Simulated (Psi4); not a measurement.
# Energy and gradient calculation, with input and output: TiH2SClOF

TiH2SClOF, computed with PBE0/6-31G*, RKS (Psi4 1.11).

The geometry comes from this level: PBE0-D4/def2-TZVP.

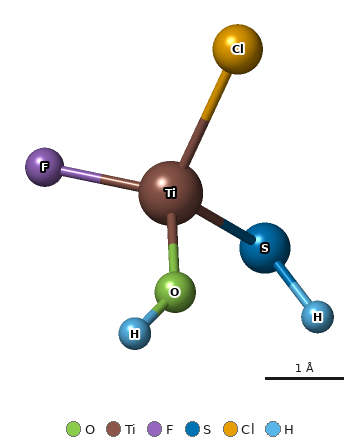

Figure 1. The input geometry (ball-and-stick view, seen at a tilt). Sticks mark near contacts. Bond lengths as drawn: Cl–Ti 2.20 Å, F–Ti 1.74 Å, H–O 0.96 Å, H–S 1.35 Å, O–Ti 1.76 Å and S–Ti 2.28 Å.

The input (job.py):
```python
import psi4

psi4.set_memory(1600000000)
psi4.set_num_threads(1)
psi4.core.set_output_file('output.dat', False)

mol = psi4.geometry("""
0 1
O     -1.058500    -0.829100    -0.478300
Ti     0.497900    -0.058400    -0.217800
F      1.790100    -1.202100     0.033700
S      0.337000     1.214500     1.668400
Cl     1.000900     1.203500    -1.943300
H     -1.502100    -1.655700    -0.670400
H     -1.004300     1.259100     1.562000
symmetry c1
""")

psi4.set_options({
    'basis': '6-31G*',
    'reference': 'rks',
    'scf_type': 'df',
    'soscf': True,
})

energy_value, wavefunction = psi4.gradient('pbe0', molecule=mol, return_wfn=True)
print('gradient / Eh bohr^-1')
print(energy_value.np.round(6))
print(f'energy = {wavefunction.energy():.10f} Eh')
```

Hardware: 1 thread of Intel Xeon @ 2.90GHz (Ice Lake), 16 GiB of memory available, shared host.

Launch command:
```bash
python job.py
```

What the program printed:
```
gradient() will perform analytic gradient computation.

   => Loading Basis Set <=

    Name: 6-31G*
    Role: ORBITAL
    Keyword: BASIS

         ---------------------------------------------------------
                                   SCF
                              RKS Reference
                        1 Threads,   1525 MiB Core
         ---------------------------------------------------------

  ==> Geometry <==

    Molecular point group: c1
    Full point group: C1

    Geometry (in Angstrom), charge = 0, multiplicity = 1:

       Center              X                  Y                   Z               Mass
    ------------   -----------------  -----------------  -----------------  -----------------
         O           -1.612823933537    -1.103072750385    -0.273113569395    15.994914619570
         TI          -0.056423933537    -0.332372750385    -0.012613569395    47.947941980000
         F            1.235776066463    -1.476072750385     0.238886430605    18.998403162730
         S           -0.217323933537     0.940527249615     1.873586430605    31.972071174400
         CL           0.446576066463     0.929527249615    -1.738113569395    34.968852682000
         H           -2.056423933537    -1.929672750385    -0.465213569395     1.007825032230
         H           -1.558623933537     0.985127249615     1.767186430605     1.007825032230

  Running in c1 symmetry.

  Rotational constants: A =      0.08052  B =      0.05456  C =      0.04690 [cm^-1]
  Rotational constants: A =   2413.80594  B =   1635.78844  C =   1406.09754 [MHz]
  Nuclear repulsion =  458.830957205874256

  Charge       = 0
  Multiplicity = 1
  Electrons    = 74
  Nalpha       = 37
  Nbeta        = 37

  ==> Algorithm <==

  SCF Algorithm Type is DF.
  DIIS enabled.
  MOM disabled.
  Fractional occupation disabled.
  Guess Type is SAD.
  Energy threshold   = 1.00e-08
  Density threshold  = 1.00e-08
  Integral threshold = 1.00e-12

  ==> Primary Basis <==

  Basis Set: 6-31G*
    Blend: 6-31G*
    Number of shells: 44
    Number of basis functions: 111
    Number of Cartesian functions: 111
    Spherical Harmonics?: false
    Max angular momentum: 3

  ==> DFT Potential <==

   => LibXC <=

    Version 7.1.2

   => Composite Functional: PBE0 <=

    PBE0 Hyb-GGA Exchange-Correlation Functional

    Deriv               =              1
    GGA                 =           TRUE
    Meta                =          FALSE

    Exchange Hybrid     =           TRUE
    MP2 Hybrid          =          FALSE

   => Exchange Functionals <=

    0.7500   Perdew, Burke & Ernzerhof

   => Exact (HF) Exchange <=

    0.2500               HF

   => Correlation Functionals <=

    1.0000   Perdew, Burke & Ernzerhof

   => LibXC Density Thresholds  <==

    XC_HYB_GGA_XC_PBEH:  1.00E-15

   => Molecular Quadrature <=

    Radial Scheme          =       TREUTLER
    Pruning Scheme         =           NONE
    Nuclear Scheme         =       TREUTLER

    Blocking Scheme        =         OCTREE
    BS radius alpha        =              1
    Pruning alpha          =              1
    Radial Points          =             75
    Spherical Points       =            302
    Total Points           =         152539
    Total Blocks           =           1232
    Max Points             =            256
    Max Functions          =            107
    Weights Tolerance      =       1.00E-15

   => Loading Basis Set <=

    Name: (6-31G* AUX)
    Role: JKFIT
    Keyword: DF_BASIS_SCF

  ==> Integral Setup <==

  DFHelper Memory: AOs need 0.089 GiB; user supplied 0.764 GiB.
  SCF_SUBTYPE=INCORE selected. In-core MEM_DF algorithm will be used.
  Using in-core AOs.

  ==> MemDFJK: Density-Fitted J/K Matrices <==

    J tasked:                   Yes
    K tasked:                   Yes
    wK tasked:                   No
    Memory [MiB]:               782
    Algorithm:                 Core
    Schwarz Cutoff:           1E-12
    Mask sparsity (%):       2.2076
    Fitting Condition:        1E-10

   => Auxiliary Basis Set <=

  Basis Set: (6-31G* AUX)
    Blend: CC-PVDZ-JKFIT + DEF2-UNIVERSAL-JKFIT
    Number of shells: 196
    Number of basis functions: 849
    Number of Cartesian functions: 849
    Spherical Harmonics?: false
    Max angular momentum: 6

  Cached 100.0% of DFT collocation blocks in 0.354 [GiB].

  Minimum eigenvalue in the overlap matrix is 5.7420154668E-03.
  Reciprocal condition number of the overlap matrix is 9.3827695115E-04.
    Using symmetric orthogonalization.

  ==> Pre-Iterations <==

  SCF Guess: Superposition of Atomic Densities via on-the-fly atomic UHF (no occupation information).

   -------------------------
    Irrep   Nso     Nmo
   -------------------------
     A        111     111
   -------------------------
    Total     111     111
   -------------------------

  ==> Iterations <==

                           Total Energy        Delta E     RMS |[F,P]|

   @DF-RKS iter SAD: -1882.49936668686473   -1.88250e+03   0.00000e+00
   @DF-RKS iter   1: -1883.18601126848284   -6.86645e-01   9.07461e-03 DIIS/ADIIS
   @DF-RKS iter   2: -1874.49418394606641    8.69183e+00   4.89677e-02 DIIS/ADIIS
   @DF-RKS iter   3: -1883.31968250379509   -8.82550e+00   8.01962e-03 DIIS/ADIIS
   @DF-RKS iter   4: -1883.57363733528132   -2.53955e-01   2.05634e-03 SOKS, nmicro=5
   @DF-RKS iter   5: -1883.59793149344955   -2.42942e-02   1.18087e-04 SOKS, nmicro=5
   @DF-RKS iter   6: -1883.59817077658636   -2.39283e-04   9.68262e-06 SOKS, nmicro=5
   @DF-RKS iter   7: -1883.59817188457055   -1.10798e-06   1.03219e-06 SOKS, nmicro=5
   @DF-RKS iter   8: -1883.59817189186629   -7.29574e-09   1.02692e-07 SOKS, nmicro=5
   @DF-RKS iter   9: -1883.59817189196042   -9.41327e-11   1.49453e-08 SOKS, nmicro=5
   @DF-RKS iter  10: -1883.59817189196201   -1.59162e-12   1.74964e-09 SOKS, nmicro=conv
  Energy and wave function converged.

  ==> Post-Iterations <==

   Electrons on quadrature grid:
      Ntotal   =   74.0000115401 ; deviation = 1.154e-05

    Orbital Energies [Eh]
    ---------------------

    Doubly Occupied:

       1A   -179.207153     2A   -101.706505     3A    -89.037384
       4A    -24.797299     5A    -20.112802     6A    -19.276883
       7A    -16.794801     8A    -16.793026     9A    -16.792690
      10A     -9.524818    11A     -8.012304    12A     -7.256281
      13A     -7.253601    14A     -7.253335    15A     -5.949115
      16A     -5.944741    17A     -5.942557    18A     -2.510866
      19A     -1.621529    20A     -1.608893    21A     -1.602270
      22A     -1.186436    23A     -1.042323    24A     -0.825840
      25A     -0.749435    26A     -0.564781    27A     -0.482046
      28A     -0.458986    29A     -0.455947    30A     -0.436858
      31A     -0.403464    32A     -0.396410    33A     -0.386926
      34A     -0.353581    35A     -0.342061    36A     -0.335019
      37A     -0.289666

    Virtual:

      38A     -0.097165    39A     -0.093876    40A     -0.071331
      41A     -0.066395    42A     -0.047703    43A     -0.006889
      44A      0.023125    45A      0.041494    46A      0.049530
      47A      0.080751    48A      0.146530    49A      0.188278
      50A      0.213999    51A      0.223505    52A      0.238156
      53A      0.349469    54A      0.384891    55A      0.402152
      56A      0.436620    57A      0.492680    58A      0.511454
      59A      0.529430    60A      0.532255    61A      0.628259
      62A      0.666362    63A      0.698068    64A      0.733473
      65A      0.745719    66A      0.789303    67A      0.806800
      68A      0.838227    69A      0.865624    70A      0.872807
      71A      0.884316    72A      0.923063    73A      0.938298
      74A      0.946621    75A      0.999929    76A      1.072427
      77A      1.081915    78A      1.124661    79A      1.168758
      80A      1.212057    81A      1.242184    82A      1.300254
      83A      1.353084    84A      1.399563    85A      1.428330
      86A      1.533159    87A      1.570556    88A      1.582870
      89A      1.672825    90A      1.688817    91A      1.743729
      92A      1.780609    93A      1.822753    94A      1.839225
      95A      1.857745    96A      1.861215    97A      2.049115
      98A      2.073384    99A      2.085712   100A      2.122012
     101A      2.379624   102A      2.415193   103A      2.472735
     104A      2.633857   105A      3.007667   106A      3.267858
     107A      3.791019   108A      3.920407   109A      4.182337
     110A      4.306041   111A      5.240642

    Final Occupation by Irrep:
              A
    DOCC [    37 ]
    NA   [    37 ]
    NB   [    37 ]

  @DF-RKS Final Energy: -1883.59817189196201

   => Energetics <=

    Nuclear Repulsion Energy =            458.8309572058742560
    One-Electron Energy =               -3507.9332741534062734
    Two-Electron Energy =                1252.5209811543097658
    DFT Exchange-Correlation Energy =     -87.0168360987396454
    Empirical Dispersion Energy =           0.0000000000000000
    VV10 Nonlocal Energy =                  0.0000000000000000
    Total Energy =                      -1883.5981718919620107

Computation Completed

Properties will be evaluated at   0.000000,   0.000000,   0.000000 [a0]

Properties computed using the SCF density matrix

 Multipole Moments:

 ------------------------------------------------------------------------------------
     Multipole            Electronic (a.u.)      Nuclear  (a.u.)        Total (a.u.)
 ------------------------------------------------------------------------------------

 L = 1.  Multiply by 2.5417464519 to convert [e a0] to [Debye]
 Dipole X            :          3.6573926           -4.7665905           -1.1091980
 Dipole Y            :         -1.8690807            0.9154145           -0.9536663
 Dipole Z            :         -2.6655651            2.6815136            0.0159484
 Magnitude           :                                                    1.4628923

 ------------------------------------------------------------------------------------

	total time  =         31 seconds =       0.52 minutes

         ------------------------------------------------------------
                                   SCF GRAD
         ------------------------------------------------------------

  ==> Geometry <==

    Molecular point group: c1
    Full point group: C1

    Geometry (in Angstrom), charge = 0, multiplicity = 1:

       Center              X                  Y                   Z               Mass
    ------------   -----------------  -----------------  -----------------  -----------------
         O           -1.612823933537    -1.103072750385    -0.273113569395    15.994914619570
         TI          -0.056423933537    -0.332372750385    -0.012613569395    47.947941980000
         F            1.235776066463    -1.476072750385     0.238886430605    18.998403162730
         S           -0.217323933537     0.940527249615     1.873586430605    31.972071174400
         CL           0.446576066463     0.929527249615    -1.738113569395    34.968852682000
         H           -2.056423933537    -1.929672750385    -0.465213569395     1.007825032230
         H           -1.558623933537     0.985127249615     1.767186430605     1.007825032230

  Nuclear repulsion =  458.830957205874256

  ==> Basis Set <==

  Basis Set: 6-31G*
    Blend: 6-31G*
    Number of shells: 44
    Number of basis functions: 111
    Number of Cartesian functions: 111
    Spherical Harmonics?: false
    Max angular momentum: 3

  ==> DFJKGrad: Density-Fitted SCF Gradients <==

    Gradient:                    1
    J tasked:                  Yes
    K tasked:                  Yes
    wK tasked:                  No
    Integrals threads:           1
    Memory [MiB]:             1144
    Schwarz Cutoff:          1E-12
    Fitting Condition:       1E-10

   => Auxiliary Basis Set <=

  Basis Set: (6-31G* AUX)
    Blend: CC-PVDZ-JKFIT + DEF2-UNIVERSAL-JKFIT
    Number of shells: 196
    Number of basis functions: 849
    Number of Cartesian functions: 849
    Spherical Harmonics?: false
    Max angular momentum: 6

  ==> DFT Potential <==

   => LibXC <=

    Version 7.1.2

   => Composite Functional: PBE0 <=

    PBE0 Hyb-GGA Exchange-Correlation Functional

    Deriv               =              1
    GGA                 =           TRUE
    Meta                =          FALSE

    Exchange Hybrid     =           TRUE
    MP2 Hybrid          =          FALSE

   => Exchange Functionals <=

    0.7500   Perdew, Burke & Ernzerhof

   => Exact (HF) Exchange <=

    0.2500               HF

   => Correlation Functionals <=

    1.0000   Perdew, Burke & Ernzerhof

   => LibXC Density Thresholds  <==

    XC_HYB_GGA_XC_PBEH:  1.00E-15

   => Molecular Quadrature <=

    Radial Scheme          =       TREUTLER
    Pruning Scheme         =           NONE
    Nuclear Scheme         =       TREUTLER

    Blocking Scheme        =         OCTREE
    BS radius alpha        =              1
    Pruning alpha          =              1
    Radial Points          =             75
    Spherical Points       =            302
    Total Points           =         152539
    Total Blocks           =           1232
    Max Points             =            256
    Max Functions          =            107
    Weights Tolerance      =       1.00E-15

  -Total Gradient:
     Atom            X                  Y                   Z
    ------   -----------------  -----------------  -----------------
       1       -0.007047688546    -0.008898852912    -0.002345770702
       2       -0.002730201211     0.010491332309    -0.000661790799
       3        0.006232023269    -0.005377018755     0.001584795378
       4       -0.000269233046     0.000302529271     0.000359192428
       5       -0.000516994618    -0.000821330476     0.001312085894
       6        0.001962218987     0.005420669190     0.001213418179
       7        0.001870915442    -0.001194338339    -0.001151996093

	total time  =          3 seconds =       0.05 minutes
```

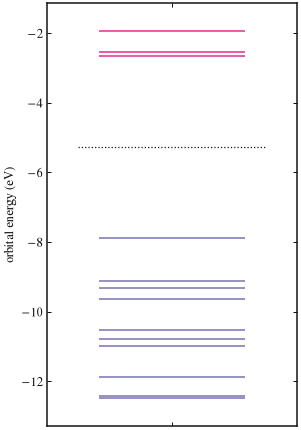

Figure 2. Orbital energies near the frontier; the dotted line parts filled from empty levels, and levels within 0.02 eV of each other stand side by side. Highest filled −7.88 eV, lowest empty −2.64 eV, 5.24 eV apart.

Summary:

```tsv
quantity	value
outcome	converged
total energy	−1883.598172 hartree
basis functions	111
largest force	0.596 eV/Å
HOMO	−7.88 eV
LUMO	−2.64 eV
dipole moment	3.72 D
wall time	35 s
peak memory	0.7 GiB
```
